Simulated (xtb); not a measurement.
**Geometry relaxation, with input and output: SnBrClF (part 1 of 2)**

The run: geometry relaxation of SnBrClF, multiplicity 2. Method and program: GFN2-xTB (xtb 6.7.1 later snapshot).

The geometry comes from this level: GFN2-xTB.

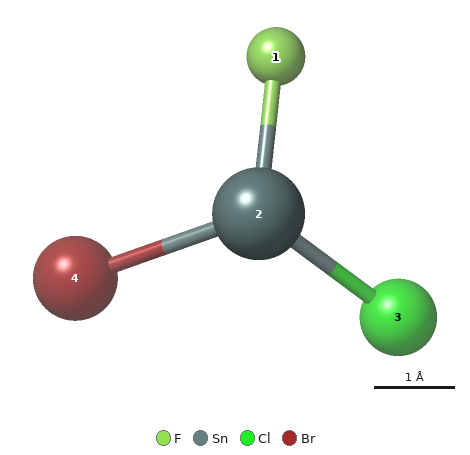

**Figure 1.** The structure as given in the input (ball-and-stick view, seen on its broad side; atoms are numbered from 1 in the order of the input). Sticks mark near contacts. Bond lengths as drawn: Br–Sn 2.62 Å, Cl–Sn 2.41 Å and F–Sn 2.11 Å.

**Results in brief**

| quantity | value |
| --- | --- |
| outcome | converged |
| electrons treated | 25 |
| total energy | −15.607101 hartree |
| dispersion energy | −0.003494 hartree |
| basis functions | 34 |
| dipole moment | 5.00 D |
| hardware | 1 thread of Arm Neoverse V1, 24 GiB of memory available, shared host |
| peak memory | 0.073 GiB |

**Remarks**

The record of the run, not the program, notes: no spin polarisation: high-spin states lie too high.

**Input (coord)**
```
$coord
     -3.777978262874      0.591370893440      0.187612009653  f
     -0.267982061733     -1.261732338890     -0.122340869308  sn
      1.987727321449     -0.392685088697      3.748479638069  cl
      2.058214105897      1.063046534147     -3.813750778413  br
$end
```

**File input.inp**
```
$chrg 0
$spin 1
$end
```

Launch command:
```bash
xtb coord --input input.inp --gfn2 --opt vtight > coord.out
```

**What the program printed**
```
* xtb version 6.7.1
   ID    Z sym.   atoms
    1    9 f      1
    2   50 sn     2
    3   17 cl     3
    4   35 br     4

           -------------------------------------------------
          |                Calculation Setup                |
           -------------------------------------------------

          program call               : xtb coord --input input.inp --gfn2 --opt vtight
          coordinate file            : coord
          omp threads                :                     1

           -------------------------------------------------
          |                 G F N 2 - x T B                 |
           -------------------------------------------------

      * Hamiltonian:
        H0-scaling (s, p, d)           1.850000    2.230000    2.230000
        zeta-weighting                 0.500000
      * Dispersion:
        s8                             2.700000
        a1                             0.520000
        a2                             5.000000
        s9                             5.000000
      * Repulsion:
        kExp                           1.500000    1.000000
        rExp                           1.000000
      * Coulomb:
        alpha                          2.000000
        third order                    shell-resolved
        anisotropic                    true
        a3                             3.000000
        a5                             4.000000
        cn-shift                       1.200000
        cn-exp                         4.000000
        max-rad                        5.000000

          ...................................................
          :                      SETUP                      :
          :.................................................:
          :  # basis functions                  34          :
          :  # atomic orbitals                  31          :
          :  # shells                           11          :
          :  # electrons                        25          :
          :  max. iterations                   250          :
          :  Hamiltonian                  GFN2-xTB          :
          :  restarted?                      false          :
          :  GBSA solvation                  false          :
          :  PC potential                    false          :
          :  electronic temp.          300.0000000     K    :
          :  accuracy                    1.0000000          :
          :  -> integral cutoff          0.2500000E+02      :
          :  -> integral neglect         0.1000000E-07      :
          :  -> SCF convergence          0.1000000E-05 Eh   :
          :  -> wf. convergence          0.1000000E-03 e    :
          :  Broyden damping             0.4000000          :
          :  net charge                          0          :
          :  unpaired electrons                  1          :
          ...................................................

 iter      E             dE          RMSdq      gap      omega  full diag
   1    -13.2083374 -0.132083E+02  0.323E+01    3.28       0.0  T
   2    -12.8004153  0.407922E+00  0.397E+01    5.24       1.0  T
   3    -15.3176989 -0.251728E+01  0.161E+01    7.22       1.0  T
   4    -15.3514927 -0.337938E-01  0.149E+01    7.20       1.0  T
   5    -15.4563322 -0.104840E+00  0.110E+01    5.97       1.0  T
   6    -15.5789306 -0.122598E+00  0.749E+00    5.95       1.0  T
   7    -15.5730737  0.585684E-02  0.578E+00    6.13       1.0  T
   8    -15.5637975  0.927621E-02  0.440E+00    5.89       1.0  T
   9    -15.5931236 -0.293261E-01  0.259E+00    6.07       1.0  T
  10    -15.6077311 -0.146074E-01  0.134E+00    6.34       1.0  T
  11    -15.6033111  0.441992E-02  0.207E+00    6.22       1.0  T
  12    -15.6022968  0.101435E-02  0.236E+00    6.23       1.0  T
  13    -15.6063310 -0.403418E-02  0.182E+00    6.35       1.0  T
  14    -15.6084563 -0.212539E-02  0.905E-01    6.47       1.0  T
  15    -15.6084422  0.141557E-04  0.918E-01    6.47       1.0  T
  16    -15.6085363 -0.940902E-04  0.824E-01    6.47       1.0  T
  17    -15.6087839 -0.247658E-03  0.398E-01    6.48       1.0  T
  18    -15.6088346 -0.506354E-04  0.242E-01    6.50       1.0  T
  19    -15.6088243  0.103039E-04  0.122E-01    6.50       1.0  T
  20    -15.6087968  0.274428E-04  0.220E-01    6.50       1.0  T
  21    -15.6088358 -0.390117E-04  0.125E-01    6.49       1.0  T
  22    -15.6088391 -0.322923E-05  0.821E-02    6.49       1.0  T
  23    -15.6088392 -0.154252E-06  0.479E-02    6.49       1.0  T
  24    -15.6088407 -0.150714E-05  0.215E-02    6.49       2.3  T
  25    -15.6088406  0.151579E-06  0.183E-02    6.49       2.7  T
  26    -15.6088407 -0.140296E-06  0.153E-02    6.49       3.3  T
  27    -15.6088410 -0.270577E-06  0.569E-03    6.49       8.8  T
  28    -15.6088410 -0.120258E-07  0.312E-03    6.49      16.0  T
  29    -15.6088410 -0.127274E-08  0.391E-04    6.49     127.8  T
  30    -15.6088410 -0.855671E-10  0.297E-04    6.49     168.4  T

   *** convergence criteria satisfied after 30 iterations ***

         #    Occupation            Energy/Eh            Energy/eV
      -------------------------------------------------------------
         1        2.0000           -1.0781724             -29.3386
       ...           ...                  ...                  ...
         7        2.0000           -0.4853522             -13.2071
         8        2.0000           -0.4787413             -13.0272
         9        2.0000           -0.4711968             -12.8219
        10        2.0000           -0.4666923             -12.6993
        11        1.9995           -0.4532312             -12.3330
        12        1.9968           -0.4513989             -12.2832
        13        1.0037           -0.4406358             -11.9903 (HOMO)
        14                         -0.2021344              -5.5004 (LUMO)
        15                         -0.1923503              -5.2341
        16                         -0.1898809              -5.1669
        17                         -0.1158577              -3.1526
        18                         -0.1076218              -2.9285
       ...                                ...                  ...
        31                          0.6265255              17.0486
      -------------------------------------------------------------
                  HL-Gap            0.2385014 Eh            6.4900 eV
             Fermi-level           -0.3836688 Eh          -10.4402 eV

 SCC (total)                   0 d,  0 h,  0 min,  0.008 sec
 SCC setup                      ...        0 min,  0.000 sec (  0.736%)
 Dispersion                     ...        0 min,  0.000 sec (  0.216%)
 classical contributions        ...        0 min,  0.000 sec (  0.063%)
 integral evaluation            ...        0 min,  0.001 sec (  8.809%)
 iterations                     ...        0 min,  0.006 sec ( 75.518%)
 molecular gradient             ...        0 min,  0.001 sec ( 12.872%)
 printout                       ...        0 min,  0.000 sec (  1.619%)

         :::::::::::::::::::::::::::::::::::::::::::::::::::::
         ::                     SUMMARY                     ::
         :::::::::::::::::::::::::::::::::::::::::::::::::::::
         :: total energy             -15.607100909014 Eh    ::
         :: gradient norm              0.000082181695 Eh/a0 ::
         :: HOMO-LUMO gap              6.489952278979 eV    ::
         ::.................................................::
         :: SCC energy               -15.608839673756 Eh    ::
         :: -> isotropic ES           -0.011377300401 Eh    ::
         :: -> anisotropic ES          0.001334602995 Eh    ::
         :: -> anisotropic XC         -0.006287225031 Eh    ::
         :: -> dispersion             -0.003494043496 Eh    ::
         :: repulsion energy           0.001738764742 Eh    ::
         :: add. restraining           0.000000000000 Eh    ::
         :: total charge               0.000000000000 e     ::
         :::::::::::::::::::::::::::::::::::::::::::::::::::::

      -----------------------------------------------------------
     |                   =====================                   |
     |                        A N C O P T                        |
     |                   =====================                   |
     |               Approximate Normal Coordinate               |
     |                Rational Function Optimizer                |
      -----------------------------------------------------------

          ...................................................
          :                      SETUP                      :
          :.................................................:
          :   optimization level         verytight          :
          :   max. optcycles                   200          :
          :   ANC micro-cycles                  20          :
          :   degrees of freedom                 6          :
          :.................................................:
          :   RF solver                   davidson          :
          :   write xtbopt.log                true          :
          :   linear?                        false          :
          :   energy convergence         0.1000000E-06 Eh   :
          :   grad. convergence          0.2000000E-03 Eh/α :
          :   maximum RF displ.          1.0000000          :
          :   Hlow (freq-cutoff)         0.1000000E-01      :
          :   Hmax (freq-cutoff)         5.0000000          :
          :   S6 in model hess.         20.0000000          :
          ...................................................

generating ANC from exact Hessian ...
Using Lindh-Hessian (1995)
 Shifting diagonal of input Hessian by    9.1185805314322448E-003
 Lowest  eigenvalues of input Hessian
    0.000000    0.000000    0.000000    0.000000    0.000000    0.000000
    0.010000    0.010087    0.010393    0.034819    0.071991    0.254197
 Highest eigenvalues
    0.010000    0.010087    0.010393    0.034819    0.071991    0.254197

........................................................................
.............................. CYCLE    1 ..............................
........................................................................

 iter      E             dE          RMSdq      gap      omega  full diag
   1    -15.6088410 -0.156088E+02  0.221E-04    6.49       0.0  T
   2    -15.6088410  0.504663E-11  0.947E-05    6.49     527.9  T
   3    -15.6088410 -0.353140E-11  0.145E-04    6.49     345.9  T
     SCC iter.                  ...        0 min,  0.001 sec
     gradient                   ...        0 min,  0.001 sec
 * total energy  :   -15.6071009 Eh     change       -0.7537082E-11 Eh
   gradient norm :     0.0000823 Eh/α   predicted     0.0000000E+00 (-100.00%)
   displ. norm   :     0.0021157 α      lambda       -0.9509682E-07
   maximum displ.:     0.0013643 α      in ANC's #5, #4, #3, ...

   *** GEOMETRY OPTIMIZATION CONVERGED AFTER 1 ITERATIONS ***
```

Time and hardware: the xtb run behind this (4 atoms in its input) took 0.03 s of wall time on one thread of Arm Neoverse V1. The machine was shared, so the time is rough.
